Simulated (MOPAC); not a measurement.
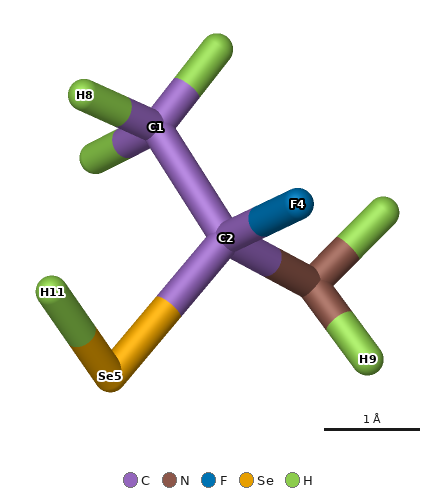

The input geometry (stick view, seen at a tilt; atoms are numbered from 1 in the order of the input).

C₂H₆FNSe: energy and gradient calculation

The run: energy and gradient calculation of C₂H₆FNSe, SMILES CC(N)(F)[SeH]. Method and program: PM6, closed shell (MOPAC 23.2.5).

The geometry: force field.

### The input (calc.mop)
```
PM6 1SCF BONDS GRADIENTS DISP AUX(PRECISION=6) THREADS=1
C2H6FNSe, PM6

C     -0.997300 1     0.101700 1     0.557600 1
C      0.263700 1    -0.161500 1    -0.172800 1
N      1.342100 1     0.514200 1     0.490400 1
F      0.556700 1    -1.516900 1    -0.179200 1
Se     0.164000 1     0.463000 1    -2.035700 1
H     -1.233200 1     1.257400 1     0.555000 1
H     -0.977400 1    -0.218600 1     1.597200 1
H     -1.851100 1    -0.341600 1     0.023600 1
H      2.259800 1     0.299500 1     0.032100 1
H      1.480200 1     0.101900 1     1.483800 1
H     -0.942200 1    -0.556000 1    -2.331400 1
```

Machine: 1 thread of Arm Neoverse N1, 90 GiB of memory available, shared host.

Launched with:
```bash
mopac calc.mop
```

### The program's output
```
MOPAC v23.2.5
PM6 CALCULATION RESULTS

 *  PM6        - The PM6 Hamiltonian to be used
 *  1SCF       - DO 1 SCF AND THEN STOP
 *  THREADS=1  - MULTI-THREADING NOT USED
 *  AUX        - OUTPUT AUXILIARY INFORMATION
 *  GRADIENTS  - ALL GRADIENTS TO BE PRINTED
 *  DISP       - PRINT DISPERSION AND HYDROGEN BOND ENERGIES
 *  BONDS      - FINAL BOND-ORDER MATRIX TO BE PRINTED
PM6 1SCF BONDS GRADIENTS DISP AUX(PRECISION=6) THREADS=1
 C2H6FNSe, PM6

   ATOM   CHEMICAL          X               Y               Z
  NUMBER   SYMBOL      (ANGSTROMS)     (ANGSTROMS)     (ANGSTROMS)

     1       C         -0.99730000  *   0.10170000  *   0.55760000  *
     2       C          0.26370000  *  -0.16150000  *  -0.17280000  *
     3       N          1.34210000  *   0.51420000  *   0.49040000  *
     4       F          0.55670000  *  -1.51690000  *  -0.17920000  *
     5      Se          0.16400000  *   0.46300000  *  -2.03570000  *
     6       H         -1.23320000  *   1.25740000  *   0.55500000  *
     7       H         -0.97740000  *  -0.21860000  *   1.59720000  *
     8       H         -1.85110000  *  -0.34160000  *   0.02360000  *
     9       H          2.25980000  *   0.29950000  *   0.03210000  *
    10       H          1.48020000  *   0.10190000  *   1.48380000  *
    11       H         -0.94220000  *  -0.55600000  *  -2.33140000  *

          CARTESIAN COORDINATES

    NO.       ATOM           X           Y           Z

     1         C         -0.9973      0.1017      0.5576
     2         C          0.2637     -0.1615     -0.1728
     3         N          1.3421      0.5142      0.4904
     4         F          0.5567     -1.5169     -0.1792
     5        Se          0.1640      0.4630     -2.0357
     6         H         -1.2332      1.2574      0.5550
     7         H         -0.9774     -0.2186      1.5972
     8         H         -1.8511     -0.3416      0.0236
     9         H          2.2598      0.2995      0.0321
    10         H          1.4802      0.1019      1.4838
    11         H         -0.9422     -0.5560     -2.3314

           Empirical Formula: C2 H6 N F Se  =    11 atoms

      MOLECULAR POINT GROUP   :   C1

      RHF CALCULATION, NO. OF DOUBLY OCCUPIED LEVELS = 16

 -------------------------------------------------------------------------------
 PM6 1SCF BONDS GRADIENTS DISP AUX(PRECISION=6) THREADS=1
 C2H6FNSe, PM6

     1SCF WAS SPECIFIED, SO BFGS WAS NOT USED
     SCF FIELD WAS ACHIEVED

                              PM6 CALCULATION

          FINAL HEAT OF FORMATION =        -47.72933 KCAL/MOL =    -199.69952 KJ/MOL

          TOTAL ENERGY            =     -25799.89020 KCAL/MOL = ELECTRONIC ENERGY + CORE-CORE REPULSION
          ENERGY OF ATOMS         =      25752.16087 KCAL/MOL
                              SUM =        -47.72933 KCAL/MOL
          DISPERSION ENERGY       =          0.00000 KCAL/MOL
                              SUM =        -47.72933 KCAL/MOL = FINAL HEAT OF FORMATION

          TOTAL ENERGY            =      -1118.78913 EV
          ELECTRONIC ENERGY       =      -3605.60560 EV
          CORE-CORE REPULSION     =       2486.81647 EV
          COSMO AREA              =        125.61 SQUARE ANGSTROMS
          COSMO VOLUME            =        117.95 CUBIC ANGSTROMS

          GRADIENT NORM           =        117.14327          =       35.32002 PER ATOM
          IONIZATION POTENTIAL    =          8.872039 EV
          HOMO LUMO ENERGIES (EV) =         -8.872 -0.113
          NO. OF FILLED LEVELS    =         16
          MOLECULAR WEIGHT        =        142.0345         POINT GROUP:  C1

          MOLECULAR DIMENSIONS (Angstroms)

            Atom       Atom       Distance
            H    11    H    10     4.56690
            H     7    H     9     3.60041
            F     4    H     6     3.01174

          SCF CALCULATIONS        =          1

          WALL-CLOCK TIME         =      0.016 SECONDS
          COMPUTATION TIME        =      0.015 SECONDS

          LARGEST ATOMIC GRADIENTS

          Atom     Label                     Cartesian Gradients           Cartesian Coordinates       |Gradient|
                                           X          Y          Z        X          Y          Z

             3       N                 -57.989     14.082    -42.552    1.34210    0.51420    0.49040     73.292
             1       C                  38.644    -34.295      3.901   -0.99730    0.10170    0.55760     51.814
             5      Se                  24.865     21.153     24.227    0.16400    0.46300   -2.03570     40.653
             6       H                  -8.587     35.893     -4.986   -1.23320    1.25740    0.55500     37.242
            10       H                   5.827    -19.493     25.491    1.48020    0.10190    1.48380     32.615
            11       H                 -21.542    -20.161     -1.787   -0.94220   -0.55600   -2.33140     29.559
             2       C                  -5.301      1.515     13.173    0.26370   -0.16150   -0.17280     14.280
             9       H                   7.974    -10.222     -5.907    2.25980    0.29950    0.03210     14.247
             8       H                   5.723      2.419    -10.002   -1.85110   -0.34160    0.02360     11.774
             4       F                   6.505      7.564      2.782    0.55670   -1.51690   -0.17920     10.357

       FINAL  POINT  AND  DERIVATIVES

   PARAMETER     ATOM    TYPE            VALUE        GRADIENT
      1          1  C    CARTESIAN X    -0.997300     38.643744  KCAL/ANGSTROM
      2          1  C    CARTESIAN Y     0.101700    -34.295382  KCAL/ANGSTROM
      3          1  C    CARTESIAN Z     0.557600      3.900718  KCAL/ANGSTROM
      4          2  C    CARTESIAN X     0.263700     -5.301379  KCAL/ANGSTROM
      5          2  C    CARTESIAN Y    -0.161500      1.515157  KCAL/ANGSTROM
      6          2  C    CARTESIAN Z    -0.172800     13.172943  KCAL/ANGSTROM
      7          3  N    CARTESIAN X     1.342100    -57.988938  KCAL/ANGSTROM
      8          3  N    CARTESIAN Y     0.514200     14.081660  KCAL/ANGSTROM
      9          3  N    CARTESIAN Z     0.490400    -42.551814  KCAL/ANGSTROM
     10          4  F    CARTESIAN X     0.556700      6.504605  KCAL/ANGSTROM
     11          4  F    CARTESIAN Y    -1.516900      7.564456  KCAL/ANGSTROM
     12          4  F    CARTESIAN Z    -0.179200      2.781765  KCAL/ANGSTROM
     13          5 Se    CARTESIAN X     0.164000     24.865224  KCAL/ANGSTROM
     14          5 Se    CARTESIAN Y     0.463000     21.152653  KCAL/ANGSTROM
     15          5 Se    CARTESIAN Z    -2.035700     24.227270  KCAL/ANGSTROM
     16          6  H    CARTESIAN X    -1.233200     -8.587109  KCAL/ANGSTROM
     17          6  H    CARTESIAN Y     1.257400     35.893351  KCAL/ANGSTROM
     18          6  H    CARTESIAN Z     0.555000     -4.986499  KCAL/ANGSTROM
     19          7  H    CARTESIAN X    -0.977400      3.881194  KCAL/ANGSTROM
     20          7  H    CARTESIAN Y    -0.218600      1.545306  KCAL/ANGSTROM
     21          7  H    CARTESIAN Z     1.597200     -4.340641  KCAL/ANGSTROM
     22          8  H    CARTESIAN X    -1.851100      5.722852  KCAL/ANGSTROM
     23          8  H    CARTESIAN Y    -0.341600      2.418930  KCAL/ANGSTROM
     24          8  H    CARTESIAN Z     0.023600    -10.001590  KCAL/ANGSTROM
     25          9  H    CARTESIAN X     2.259800      7.974387  KCAL/ANGSTROM
     26          9  H    CARTESIAN Y     0.299500    -10.222236  KCAL/ANGSTROM
     27          9  H    CARTESIAN Z     0.032100     -5.906786  KCAL/ANGSTROM
     28         10  H    CARTESIAN X     1.480200      5.827270  KCAL/ANGSTROM
     29         10  H    CARTESIAN Y     0.101900    -19.492627  KCAL/ANGSTROM
     30         10  H    CARTESIAN Z     1.483800     25.491215  KCAL/ANGSTROM
     31         11  H    CARTESIAN X    -0.942200    -21.541849  KCAL/ANGSTROM
     32         11  H    CARTESIAN Y    -0.556000    -20.161268  KCAL/ANGSTROM
     33         11  H    CARTESIAN Z    -2.331400     -1.786581  KCAL/ANGSTROM

   ATOM   CHEMICAL          X               Y               Z
  NUMBER   SYMBOL      (ANGSTROMS)     (ANGSTROMS)     (ANGSTROMS)

     1       C         -0.99730000  *   0.10170000  *   0.55760000  *
     2       C          0.26370000  *  -0.16150000  *  -0.17280000  *
     3       N          1.34210000  *   0.51420000  *   0.49040000  *
     4       F          0.55670000  *  -1.51690000  *  -0.17920000  *
     5      Se          0.16400000  *   0.46300000  *  -2.03570000  *
     6       H         -1.23320000  *   1.25740000  *   0.55500000  *
     7       H         -0.97740000  *  -0.21860000  *   1.59720000  *
     8       H         -1.85110000  *  -0.34160000  *   0.02360000  *
     9       H          2.25980000  *   0.29950000  *   0.03210000  *
    10       H          1.48020000  *   0.10190000  *   1.48380000  *
    11       H         -0.94220000  *  -0.55600000  *  -2.33140000  *

                             CARTESIAN COORDINATES

   1    C       -0.997300000     0.101700000     0.557600000
   2    C        0.263700000    -0.161500000    -0.172800000
   3    N        1.342100000     0.514200000     0.490400000
   4    F        0.556700000    -1.516900000    -0.179200000
   5   Se        0.164000000     0.463000000    -2.035700000
   6    H       -1.233200000     1.257400000     0.555000000
   7    H       -0.977400000    -0.218600000     1.597200000
   8    H       -1.851100000    -0.341600000     0.023600000
   9    H        2.259800000     0.299500000     0.032100000
  10    H        1.480200000     0.101900000     1.483800000
  11    H       -0.942200000    -0.556000000    -2.331400000

           Empirical Formula: C2 H6 N F Se  =    11 atoms

      MOLECULAR POINT GROUP   :   C1

                  EIGENVALUES
 -40.89589 -31.50764 -26.55590 -23.30514 -20.67690 -17.74427 -17.65963 -16.74188
 -15.88009 -14.99153 -13.45404 -13.35447 -13.16055 -11.54546 -10.63127  -8.87204
  -0.11267   1.47621   2.52497   2.93286   3.47731   4.88029   5.24823   5.36401
   5.85532   6.16190

              NET ATOMIC CHARGES AND DIPOLE CONTRIBUTIONS

  ATOM NO.   TYPE          CHARGE      No. of ELECS.   s-Pop       p-Pop
    1          C          -0.549358        4.5494     1.09906     3.45029
    2          C           0.305660        3.6943     1.11763     2.57671
    3          N          -0.540136        5.5401     1.63050     3.90963
    4          F          -0.274380        7.2744     1.97478     5.29960
    5         Se          -0.072112        6.0721     1.98850     4.08361
    6          H           0.209576        0.7904     0.79042
    7          H           0.176085        0.8239     0.82392
    8          H           0.171222        0.8288     0.82878
    9          H           0.231257        0.7687     0.76874
   10          H           0.232482        0.7675     0.76752
   11          H           0.109703        0.8903     0.89030
 DIPOLE           X         Y         Z       TOTAL
 POINT-CHG.    -1.178     0.953     0.337     1.552
 HYBRID         0.163    -1.516     0.379     1.571
 SUM           -1.014    -0.563     0.716     1.363

          ATOMIC ORBITAL ELECTRON POPULATIONS

     Atom    s        px        py        pz
    1  C   1.09906   1.07621   1.21654   1.15754
    2  C   1.11763   0.90526   0.73198   0.93947
    3  N   1.63050   1.15442   1.57208   1.18314
    4  F   1.97478   1.95129   1.36311   1.98521
    5 Se   1.98850   1.53628   1.47259   1.07474
    6  H   0.79042
    7  H   0.82392
    8  H   0.82878
    9  H   0.76874
   10  H   0.76752
   11  H   0.89030

          BONDING CONTRIBUTION OF EACH M.O.

  0.1674  1.4697  1.8134  0.5594  1.5225  1.5737  1.4792  0.8712  0.7964  1.3147
  1.7533  1.8635  1.8583  1.8121  0.5623  0.0853 -2.0139 -1.9780 -1.9108 -2.0441
 -1.9888 -1.9253 -1.9118 -1.9250 -1.8897 -1.9151

            (VALENCIES)   BOND ORDERS

     1  C     (3.900)     2  C 1.001     8  H 0.960     7  H 0.956     6  H 0.942     4  F 0.015     9  H 0.010
                          5 Se 0.010

     2  C     (3.890)     3  N 1.034     1  C 1.001     5 Se 0.972     4  F 0.865

     3  N     (2.953)     2  C 1.034     9  H 0.927    10  H 0.920     4  F 0.048

     4  F     (0.967)     2  C 0.865     3  N 0.048     5 Se 0.025     1  C 0.015

     5 Se     (2.016)    11  H 0.978     2  C 0.972     4  F 0.025    10  H 0.016     1  C 0.010

     6  H     (0.956)     1  C 0.942

     7  H     (0.969)     1  C 0.956

     8  H     (0.971)     1  C 0.960

     9  H     (0.947)     3  N 0.927     1  C 0.010

    10  H     (0.946)     3  N 0.920     5 Se 0.016

    11  H     (0.988)     5 Se 0.978

 *                    *
 * JOB ENDED NORMALLY *
 *                    *

 TOTAL JOB TIME:             0.03 SECONDS

 == MOPAC DONE ==
```

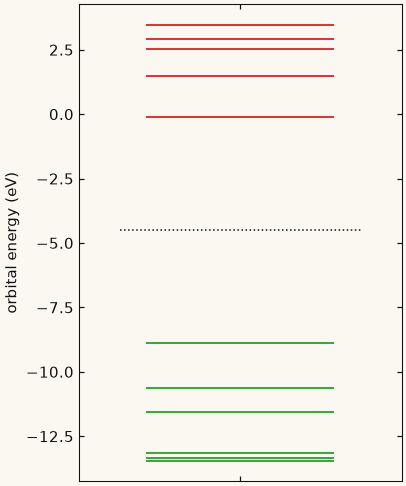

Orbital energies near the frontier; the dotted line parts filled from empty levels, and levels within 0.02 eV of each other stand side by side. Highest filled −8.87 eV, lowest empty −0.11 eV, 8.76 eV apart.

### Key numbers

| quantity | value |
| --- | --- |
| outcome | converged |
| total energy | −41.114742 hartree |
| dispersion energy | 0.000000 hartree |
| heat of formation | −47.73 kcal/mol |
| basis functions | 26 |
| largest force | 3.178 eV/Å |
| HOMO | −8.87 eV |
| LUMO | −0.11 eV |
| dipole moment | 1.36 D |
| peak memory | 0.11 GiB |

### Notes

MOPAC's energies along a path are heats of formation.
